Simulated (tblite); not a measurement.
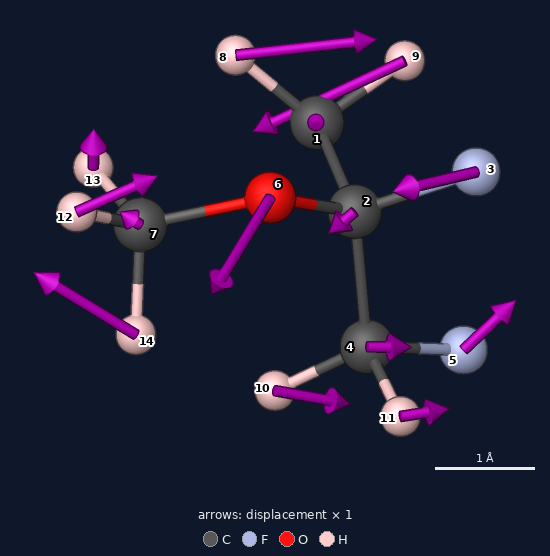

A relaxation of C₄H₇F₂O (multiplicity 2). The starting structure is drawn; purple arrows show the displacements, at their true length. The two geometries are superimposed by the best rigid fit.

Style: ball-and-stick. Shown at a tilt.

Theory: tblite, GFN2-xTB geometry optimisation, gas phase. 

What did the optimiser do to the structure, and how much energy did it gain?

After 236 geometry steps the energy has fallen by 0.993 eV. H9 moves most after the best rigid fit: 1.76 Å. Largest moves by element: H 1.76 Å, O 1.40 Å, F 1.10 Å, C 0.49 Å. Among the contacts that change: C2–C4 1.479 → 1.556 Å, C1–H9 1.130 → 1.071 Å, C1–C2 1.526 → 1.473 Å, O6–C7 1.373 → 1.421 Å. Bond angles that change, for instance: H8–C1–H9 108.2° → 120.9°, C4–C2–O6 115.4° → 104.3°, C2–C1–H9 109.5° → 118.8°. Among other motions, groups turn about C2–O6 by about 115°, O6–C7 by about 115°. The run took 1.2 s on 1 thread of Arm Neoverse V1, with other jobs on the host.
